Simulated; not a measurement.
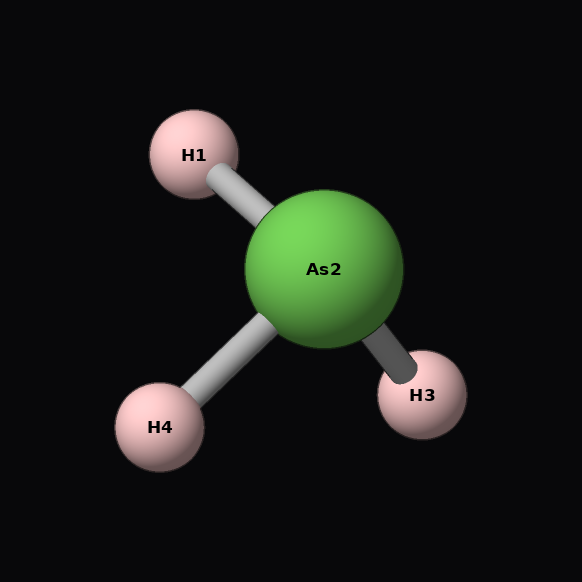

The questions are on Mulliken charges. The computed structure is the end point of a PBE0-D4/def2-TZVP optimisation. Properties computed with RKS PBE0-D4/def2-TZVP.

Give the Mulliken charges atom by atom.

```csv
atom,value (e)
H1,0.07
As2,−0.21
H3,0.07
H4,0.07
```

Mulliken values depend strongly on the basis set and can even reverse the polarity of a bond.

Run time: the PBE0-D4/def2-TZVP vibrational analysis behind this (4 atoms in its input) needed 6 s of wall time on 4 threads of Arm Neoverse V2. The host was shared with other jobs. The program was a development build.
